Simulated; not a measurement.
# BrFGeH4: the cost of one run

Method: RKS PBE0/def2-mTZVP.

1 further run of the same task is left out (it didn't finish).

### Step 1. Starting point

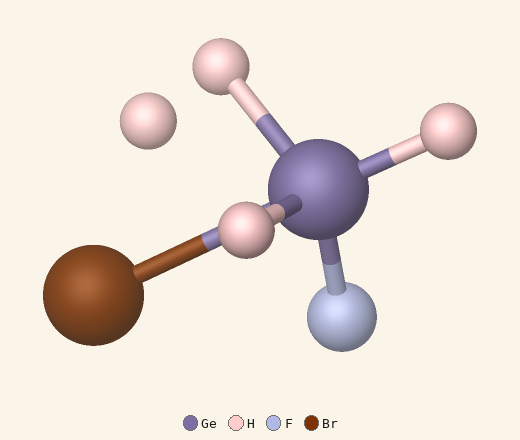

Start, viewed from a chosen angle; germanium purple, hydrogen pink, fluorine light blue, bromine brown.

As a file:

```xyz
7

Ge    0.0000    0.0000    0.0000
H     0.0000    0.0000    1.9000
H     1.4616    0.0000   -0.5162
F    -0.7913    1.3709   -0.5594
H    -0.7300   -1.2648   -0.5162
Br   -2.5622    0.0082    0.8514
H    -0.9607    0.0031    1.9922
```

### Step 2. Pulling towards end A

Springs on the bonds that form and break draw the guess towards this end; the thresholds are loose.

The input, input.yaml:

```yaml
crystal:
  periodic: [false, false, false]
  atoms:
    - { symbol: Ge, position_ang: [0.0, 0.0, 0.0] }
    - { symbol: H, position_ang: [0.0, 0.0, 1.9] }
    - { symbol: H, position_ang: [1.4616, 0.0, -0.5162] }
    - { symbol: F, position_ang: [-0.7913, 1.3709, -0.5594] }
    - { symbol: H, position_ang: [-0.73, -1.2648, -0.5162] }
    - { symbol: Br, position_ang: [-2.5622, 0.0082, 0.8514] }
    - { symbol: H, position_ang: [-0.9607, 0.0031, 1.9922] }
basis:
  gaussian: { orbitals: def2-mTZVP }
hamiltonian:
  xc: pbe0
relax:
  f_tol: 0.15
  max_steps: 25
  restrain:
    - { distance: [0, 5], at: 3.6, k: 30.0 }
    - { distance: [6, 1], at: 1.86, k: 30.0 }
    - { distance: [0, 1], at: 1.55, k: 30.0 }
    - { distance: [6, 5], at: 1.55, k: 30.0 }
```

The run is started by

```bash
$ dft run input.yaml --threads 2 --pin off --max-ram 3072MiB --backend cpu --events-out ev --progress --plain --runs-dir out
```

**Question.** How long does this run take on 2 threads of Intel Xeon Platinum 8375C at 2.90GHz (Ice Lake), shared host, and how much memory does it need?

About 22 s, with a peak of 0.25 GiB.
